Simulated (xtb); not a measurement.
# GeNH5 (SMILES [H][Ge]([H])([H])[NH2]) at GFN2-xTB

What is the electronic atomisation energy of GeNH5 at GFN2-xTB? 

Program for the calculation: xtb 6.7.1.

11 further runs of the same task are left out: 1 that didn't finish, 10 set aside as unsound or not needed.

**1. The structure to begin with**

GeNH5 has 7 atoms, charge 0, and is taken as a singlet. SMILES: `[H][Ge]([H])([H])[NH2]`. Geometry: a GFN2-xTB relaxation, a rough one for these elements and not checked as a minimum.

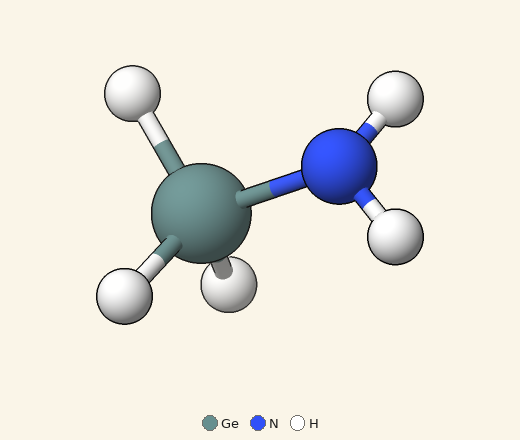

The structure, seen from a chosen angle (germanium teal, nitrogen blue, hydrogen white).

**2. Energy and forces at GFN2-xTB**

The input, input.xyz:

```xyz
7
start
Ge     0.001870     0.008200    -0.700060
N      0.101990     0.207170     1.092580
H      0.696620    -0.444610     1.586460
H     -0.773000     0.276660     1.592730
H      1.409380    -0.001760    -1.191150
H     -0.742670     1.197230    -1.206820
H     -0.694180    -1.242890    -1.173740
```

The run is started by

```
$ xtb input.xyz --json --grad > run.log 2> xtb.err
```

What it wrote:

```text
* xtb version 6.7.1
[...]
          :  # basis functions                  19          :
[...]
          :  # electrons                        14          :
[...]
          :  Hamiltonian                  GFN2-xTB          :
[...]
          :  net charge                          0          :
          :  unpaired electrons                  0          :
[...]
   *** convergence criteria satisfied after 10 iterations ***
[...]
         ::                     SUMMARY                     ::
         :::::::::::::::::::::::::::::::::::::::::::::::::::::
         :: total energy              -7.384858457768 Eh    ::
         :: gradient norm              0.000957910706 Eh/a0 ::
         :: HOMO-LUMO gap              7.579406500364 eV    ::
         ::.................................................::
         :: SCC energy                -7.449911417526 Eh    ::
         :: -> isotropic ES            0.008981788115 Eh    ::
         :: -> anisotropic ES          0.002169082158 Eh    ::
         :: -> anisotropic XC          0.003792790024 Eh    ::
         :: -> dispersion             -0.002380344414 Eh    ::
         :: repulsion energy           0.065052959757 Eh    ::
         :: add. restraining           0.000000000000 Eh    ::
         :: total charge              -0.000000000000 e     ::
         :::::::::::::::::::::::::::::::::::::::::::::::::::::
[...]
         7        2.0000           -0.3892808             -10.5929 (HOMO)
         8                         -0.1107428              -3.0135 (LUMO)
[...]
     #   Z          covCN         q      C6AA      α(0)
     1  32 Ge       3.651     0.138   169.271    23.372
     2   7 N        2.554    -0.361    29.331     8.043
     3   1 H        0.861     0.159     1.340     1.813
     4   1 H        0.861     0.159     1.343     1.815
     5   1 H        0.940    -0.029     3.611     2.971
     6   1 H        0.940    -0.029     3.601     2.967
     7   1 H        0.936    -0.038     3.802     3.049
[...]
     #   Z sym  total        # sym  WBO       # sym  WBO       # sym  WBO
 ---------------------------------------------------------------------------
     1  32 Ge   3.763 --     2 N    1.170     5 H    0.856     6 H    0.856
                             7 H    0.840
     2   7 N    3.203 --     1 Ge   1.170     4 H    0.949     3 H    0.949
     3   1 H    0.975 --     2 N    0.949
     4   1 H    0.975 --     2 N    0.949
     5   1 H    0.999 --     1 Ge   0.856
     6   1 H    0.999 --     1 Ge   0.856
     7   1 H    0.999 --     1 Ge   0.840
 ---------------------------------------------------------------------------
[...]
molecular dipole:
                 x           y           z       tot (Debye)
 q only:       -0.079      -0.166       0.241
   full:       -0.184      -0.379       0.406       1.488
molecular quadrupole (traceless):
[...]
          | TOTAL ENERGY               -7.384858457768 Eh   |
          | GRADIENT NORM               0.000957910706 Eh/α |
          | HOMO-LUMO GAP               7.579406500364 eV   |
           -------------------------------------------------
[...]
```

Standard error:

```text
normal termination of xtb
```

It took 0.039 s on 1 thread of Intel Xeon Platinum 8375C at 2.90GHz (Ice Lake), shared host.

**3. The Ge atom: a single-point energy at GFN2-xTB**

The input, input.xyz:

```xyz
1

Ge     0.00000     0.00000     0.00000
```

The run is started by

```
$ xtb input.xyz --scc --json --gfn 2 --chrg 0 -u 2 > out.txt
```

What it wrote:

```text
* xtb version 6.7.1
[...]
          :  # basis functions                  10          :
[...]
          :  # electrons                         4          :
[...]
          :  Hamiltonian                  GFN2-xTB          :
[...]
          :  net charge                          0          :
          :  unpaired electrons                  2          :
[...]
   *** convergence criteria satisfied after 42 iterations ***
[...]
         ::                     SUMMARY                     ::
         :::::::::::::::::::::::::::::::::::::::::::::::::::::
         :: total energy              -1.808089637246 Eh    ::
         :: gradient norm              0.000000000000 Eh/a0 ::
         :: HOMO-LUMO gap              0.000000000000 eV    ::
         ::.................................................::
         :: SCC energy                -1.808089637246 Eh    ::
         :: -> isotropic ES            0.000134947917 Eh    ::
         :: -> anisotropic ES          0.000000000000 Eh    ::
         :: -> anisotropic XC          0.000000000000 Eh    ::
         :: -> dispersion              0.000000000000 Eh    ::
         :: repulsion energy           0.000000000000 Eh    ::
         :: add. restraining           0.000000000000 Eh    ::
         :: total charge               0.000000000000 e     ::
         :::::::::::::::::::::::::::::::::::::::::::::::::::::
[...]
         3        0.6667           -0.2244476              -6.1075 (HOMO)
         4        0.6667           -0.2244476              -6.1075 (LUMO)
[...]
     #   Z          covCN         q      C6AA      α(0)
     1  32 Ge       0.000     0.000   367.573    41.605
 Mol. C6AA /au·bohr⁶  :        367.572941
 Mol. C8AA /au·bohr⁸  :      33854.437594
 Mol. α(0) /au        :         41.604933
[...]
     #   Z sym  total        # sym  WBO       # sym  WBO       # sym  WBO
 ---------------------------------------------------------------------------
     1  32 Ge   0.000
 ---------------------------------------------------------------------------
molecular dipole:
                 x           y           z       tot (Debye)
 q only:        0.000       0.000       0.000
   full:        0.000       0.000       0.000       0.000
molecular quadrupole (traceless):
                xx          xy          yy          xz          yz          zz
 q only:        0.000       0.000       0.000       0.000       0.000       0.000
  q+dip:        0.000       0.000       0.000       0.000       0.000       0.000
   full:        0.000       0.000       0.000       0.000       0.000       0.000
[...]
          | TOTAL ENERGY               -1.808089637246 Eh   |
          | GRADIENT NORM               0.000000000000 Eh/α |
          | HOMO-LUMO GAP               0.000000000000 eV   |
           -------------------------------------------------
[...]
```

Standard error:

```text
normal termination of xtb
```

Run time: 0.043 s. Hardware: 1 thread of Intel Xeon Platinum 8375C at 2.90GHz (Ice Lake), shared host.

**4. The H atom: the energy at GFN2-xTB**

The input, xcontrol:

```
$chrg 0
$spin 1
$end
```

The input, geom.xyz:

```xyz
1
Ge(NH2)H3
H      0.000000     0.000000     0.000000
```

The run is started by

```
$ xtb geom.xyz --input xcontrol --gfn 2 > run.log 2> xtb.err
```

What it wrote:

```text
* xtb version 6.7.1
[...]
          :  # basis functions                   1          :
[...]
          :  # electrons                         1          :
[...]
          :  Hamiltonian                  GFN2-xTB          :
[...]
          :  net charge                          0          :
          :  unpaired electrons                  1          :
[...]
   *** convergence criteria satisfied after 3 iterations ***
[...]
         ::                     SUMMARY                     ::
         :::::::::::::::::::::::::::::::::::::::::::::::::::::
         :: total energy              -0.393482763936 Eh    ::
         :: gradient norm              0.000000000000 Eh/a0 ::
         :: HOMO-LUMO gap              0.000000000000 eV    ::
         ::.................................................::
         :: SCC energy                -0.393482763936 Eh    ::
         :: -> isotropic ES            0.000000000000 Eh    ::
         :: -> anisotropic ES          0.000000000000 Eh    ::
         :: -> anisotropic XC          0.000000000000 Eh    ::
         :: -> dispersion              0.000000000000 Eh    ::
         :: repulsion energy           0.000000000000 Eh    ::
         :: add. restraining           0.000000000000 Eh    ::
         :: total charge               0.000000000000 e     ::
         :::::::::::::::::::::::::::::::::::::::::::::::::::::
[...]
         1        1.0000           -0.3934828             -10.7072 (HOMO)
      -------------------------------------------------------------
[...]
     #   Z          covCN         q      C6AA      α(0)
     1   1 H        0.000     0.000     7.620     5.048
 Mol. C6AA /au·bohr⁶  :          7.620475
 Mol. C8AA /au·bohr⁸  :         92.118965
 Mol. α(0) /au        :          5.047619
[...]
     #   Z sym  total        # sym  WBO       # sym  WBO       # sym  WBO
 ---------------------------------------------------------------------------
     1   1 H    0.000
 ---------------------------------------------------------------------------
molecular dipole:
                 x           y           z       tot (Debye)
 q only:        0.000       0.000       0.000
   full:        0.000       0.000       0.000       0.000
molecular quadrupole (traceless):
                xx          xy          yy          xz          yz          zz
 q only:        0.000       0.000       0.000       0.000       0.000       0.000
  q+dip:        0.000       0.000       0.000       0.000       0.000       0.000
   full:        0.000       0.000       0.000       0.000       0.000       0.000
[...]
          | TOTAL ENERGY               -0.393482763936 Eh   |
          | GRADIENT NORM               0.000000000000 Eh/α |
          | HOMO-LUMO GAP              10.707211000000 eV   |
           -------------------------------------------------
[...]
```

Standard error:

```text
normal termination of xtb
```

It took 0.059 s on 1 thread of Intel Xeon Platinum 8375C at 2.90GHz (Ice Lake), shared host.

**5. The N atom: a single-point energy at GFN2-xTB**

The input, struc.xyz:

```xyz
1
start
N      0.00000000     0.00000000     0.00000000
```

The run is started by

```
$ xtb struc.xyz -u 3 --json --scc | tee run.log
```

What it wrote:

```text
* xtb version 6.7.1
[...]
          :  # basis functions                   4          :
[...]
          :  # electrons                         5          :
[...]
          :  Hamiltonian                  GFN2-xTB          :
[...]
          :  net charge                          0          :
          :  unpaired electrons                  3          :
[...]
   *** convergence criteria satisfied after 42 iterations ***
[...]
         ::                     SUMMARY                     ::
         :::::::::::::::::::::::::::::::::::::::::::::::::::::
         :: total energy              -2.605824161279 Eh    ::
         :: gradient norm              0.000000000000 Eh/a0 ::
         :: HOMO-LUMO gap              0.000000000000 eV    ::
         ::.................................................::
         :: SCC energy                -2.605824161279 Eh    ::
         :: -> isotropic ES            0.001332875000 Eh    ::
         :: -> anisotropic ES          0.000000000000 Eh    ::
         :: -> anisotropic XC          0.000000000000 Eh    ::
         :: -> dispersion              0.000000000000 Eh    ::
         :: repulsion energy           0.000000000000 Eh    ::
         :: add. restraining           0.000000000000 Eh    ::
         :: total charge               0.000000000000 e     ::
         :::::::::::::::::::::::::::::::::::::::::::::::::::::
[...]
         4        1.0000           -0.4656897             -12.6721 (HOMO)
      -------------------------------------------------------------
[...]
     #   Z          covCN         q      C6AA      α(0)
     1   7 N        0.000     0.000    25.360     7.537
 Mol. C6AA /au·bohr⁶  :         25.359930
 Mol. C8AA /au·bohr⁸  :        559.460439
 Mol. α(0) /au        :          7.536598
[...]
     #   Z sym  total        # sym  WBO       # sym  WBO       # sym  WBO
 ---------------------------------------------------------------------------
     1   7 N    0.000
 ---------------------------------------------------------------------------
molecular dipole:
                 x           y           z       tot (Debye)
 q only:        0.000       0.000       0.000
   full:        0.000       0.000       0.000       0.000
molecular quadrupole (traceless):
                xx          xy          yy          xz          yz          zz
 q only:        0.000       0.000       0.000       0.000       0.000       0.000
  q+dip:        0.000       0.000       0.000       0.000       0.000       0.000
   full:        0.000       0.000       0.000       0.000       0.000       0.000
[...]
          | TOTAL ENERGY               -2.605824161279 Eh   |
          | GRADIENT NORM               0.000000000000 Eh/α |
          | HOMO-LUMO GAP              12.672060738538 eV   |
           -------------------------------------------------
[...]
```

Standard error:

```text
normal termination of xtb
```

It took 0.043 s on 1 thread of Intel Xeon Platinum 8375C at 2.90GHz (Ice Lake), shared host.

**6. Results**

At GFN2-xTB:

```
                                quantity         value
                  molecule: total energy   -7.38486 Eh
                 molecule: dipole moment        1.49 D
                   molecule: HOMO energy     -10.59 eV
                   molecule: LUMO energy      -3.01 eV
                 molecule: HOMO–LUMO gap       7.58 eV
             molecule: dispersion energy  -6.25 kJ/mol
      molecule: largest force on an atom    0.037 eV/Å
molecule: mean polarisability (D4 model)    44.0 bohr³
                   Ge atom: total energy   -1.80809 Eh
                  Ge atom: dipole moment        0.00 D
    Ge atom: HOMO energy (partly filled)      -6.11 eV
                    Ge atom: LUMO energy      -6.11 eV
 Ge atom: mean polarisability (D4 model)    41.6 bohr³
                    H atom: total energy   -0.39348 Eh
                   H atom: dipole moment        0.00 D
     H atom: HOMO energy (partly filled)     -10.71 eV
  H atom: mean polarisability (D4 model)     5.0 bohr³
                    N atom: total energy   -2.60582 Eh
                   N atom: dipole moment        0.00 D
     N atom: HOMO energy (partly filled)     -12.67 eV
  N atom: mean polarisability (D4 model)     7.5 bohr³
           electronic atomisation energy     27.307 eV
```

In words: The method runs without spin polarisation, so open shells lack the exchange term that lowers high spin: such energies come out too high. Taking the molecule apart into free atoms costs 27.31 eV (630 kcal/mol), before zero-point energy and without spin-orbit coupling. Tight-binding and semi-empirical models aren't fitted to free atoms, so this value can be far from the true one.
